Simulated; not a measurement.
## Frequency calculation, with input and output: C$_{3}$H$_{3}$

The run: frequency calculation of C$_{3}$H$_{3}$, multiplicity 2, SMILES [CH]1C=C1. Method and program: HF/STO-3G, UHF.

The geometry was optimised with HF/STO-3G. Figures and captions count atoms from 1; the log counts them from 0 in places.

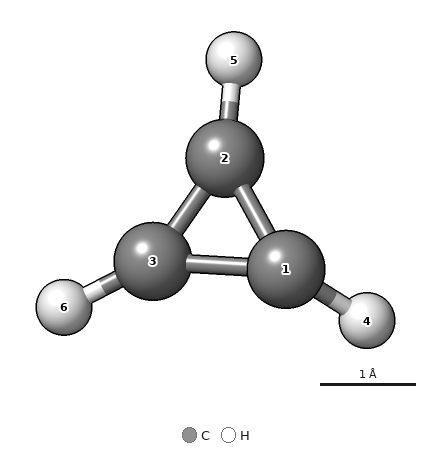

The structure (ball-and-stick view, seen at a tilt; atoms are numbered from 1 in the order of the input).

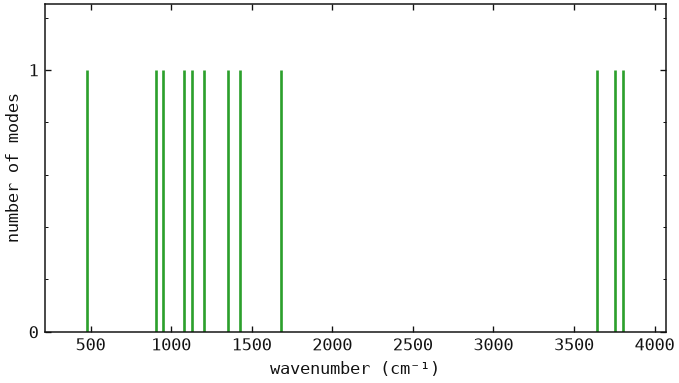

Harmonic vibrational wavenumbers from the force constants; neighbouring modes closer than 15 cm⁻¹ are counted in one stick. 12 modes from 480 to 3803 cm⁻¹, none imaginary.

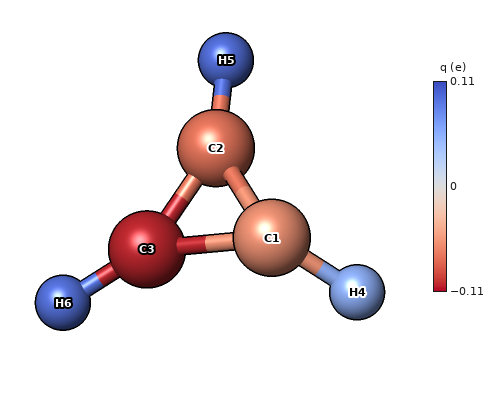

Mulliken charges, as the colour of each atom (ball-and-stick view, seen at a tilt; atoms are numbered from 1 in the order of the input). By element: C −0.10 to −0.06 and H +0.05 to +0.09 e.

The input and output of the run follow.

Input file
```yaml
crystal:
  periodic: [false, false, false]
  atoms:
    - {symbol: C, position_ang: [-0.674486, -0.521359, -0.398959]}
    - {symbol: C, position_ang: [0.560677, 0.218837, -0.449692]}
    - {symbol: C, position_ang: [0.169136, -0.127662, 0.766541]}
    - {symbol: H, position_ang: [-1.666966, -0.178311, -0.682282]}
    - {symbol: H, position_ang: [1.282782, 0.734114, -1.063301]}
    - {symbol: H, position_ang: [0.328847, -0.125628, 1.827683]}
basis:
  gaussian:
    orbitals: STO-3G
magnetization:
  spin_polarized: true
  initial_magnetization: 1
hamiltonian:
  xc: hf
phonons:
  temperatures: {t_min: 298.15, t_max: 298.15, t_step: 1}
```

Launch command:
```bash
dft run input.yaml --threads 1 --pin off --max-ram 3480MiB --events-out events.jsonl --progress --plain --runs-dir runs
```

The program's output
```
Functional definition: HF
  name "HF"
  exchange = exact_x
  correlation = 0
266 factors; integrals over basis functions are off by at most 1.5e-5 eV
mean field evaluation 1: about -3094.0357 eV, gradient 1.1e1 eV
mean field evaluation 2: about -3094.0726 eV, gradient 1.1e1 eV
mean field evaluation 4: about -3095.4070 eV, gradient 1.8e0 eV
mean field evaluation 8: about -3095.5110 eV, gradient 4.1e-1 eV
mean field evaluation 16: about -3095.6182 eV, gradient 3.6e-2 eV
mean field -3095.61514761 eV, -113.7617583913 hartree, gradient 2.3e-5 eV, S^2 0.967554; 0 other end points of the search recorded, 0 dependent functions left out
the calculation of the forces begins
reference -3095.61514761 eV, -113.7617583913 hartree; 11, 10 occupied and 7, 8 virtual orbitals, 266 factors
these checks for a lower state are left out or cut short: stability, starts, cluster_reference, orbital_swaps, neighbouring_geometries, increment
266 factors; integrals over basis functions are off by at most 1.5e-5 eV
mean field -3095.61488072 eV, -113.7617485832 hartree, gradient 3.1e-6 eV, S^2 0.967362; 0 other end points of the search recorded, 0 dependent functions left out
[... from here on the field's lines of each further geometry are left out, up to the last ...]
the calculation of the forces begins
reference -3095.61499957 eV, -113.7617529508 hartree; 11, 10 occupied and 7, 8 virtual orbitals, 266 factors
these checks for a lower state are left out or cut short: stability, starts, cluster_reference, orbital_swaps, neighbouring_geometries, increment
266 factors; integrals over basis functions are off by at most 1.5e-5 eV
mean field -3095.61499739 eV, -113.7617528710 hartree, gradient 3.2e-6 eV, S^2 0.967634; 0 other end points of the search recorded, 0 dependent functions left out
the calculation of the forces begins
reference -3095.61499739 eV, -113.7617528710 hartree; 11, 10 occupied and 7, 8 virtual orbitals, 266 factors
Total energy: -3095.61514761 eV, -113.7617583913 hartree
Atom 0 at    -0.674486    -0.521359    -0.398959 Å, force    -0.000844    -0.000819    -0.000516 eV/Å
Atom 1 at     0.560677     0.218837    -0.449692 Å, force     0.000771     0.001500    -0.001083 eV/Å
Atom 2 at     0.169136    -0.127662     0.766541 Å, force     0.000784    -0.001559     0.001022 eV/Å
Atom 3 at    -1.666966    -0.178311    -0.682282 Å, force    -0.000542     0.000219     0.000149 eV/Å
Atom 4 at     1.282782     0.734114    -1.063301 Å, force     0.000214    -0.000175     0.000236 eV/Å
Atom 5 at     0.328847    -0.125628     1.827683 Å, force    -0.000384     0.000834     0.000193 eV/Å
Dipole moment:     0.092246     0.143589     0.021912 e Å
Vibrations: 479.84 907.34 947.70 1077.13 1129.72 1206.70 1351.79 1429.78 1681.45 3641.98 3751.72 3802.51 cm⁻¹, zero-point energy 1.327106 eV
```

Summary

| quantity | value |
| --- | --- |
| outcome | converged |
| total energy | −113.761758 hartree |
| basis functions | 18 |
| largest force | 0.002 eV/Å |
| ⟨S²⟩ | 0.968 |
| zero-point energy | 0.048770 hartree |
| dipole moment | 0.83 D |
| wavenumbers, lowest and highest | 480 and 3803 cm⁻¹ |
| hardware | 1 thread of Arm Neoverse V1, 24 GiB of memory available, shared host |
| wall time | 5.4 s |
| peak memory | 0.082 GiB |

⟨S²⟩ is 0.97 against 0.75 for a pure state: the solution is spin-contaminated.
